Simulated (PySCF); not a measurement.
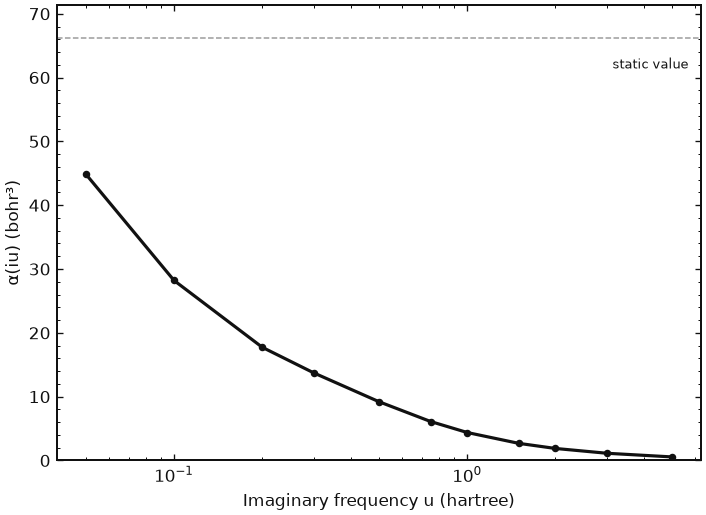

Dipole polarisability at imaginary frequency of Te⁺ ([Kr] 4d¹⁰ 5s 5p³ 5d). Coupled response at the B3LYP level; PySCF, def2-TZVPPD with a 28-electron core potential, unrestricted single determinants, no spin-orbit coupling.

Q: What follows from the curve?

A: The static dipole polarisability is 66.1 bohr³; α(iu) falls to half of it near u = 0.082 hartree. The Casimir–Polder integral gives C₆ = 346 hartree bohr⁶ for two such species.
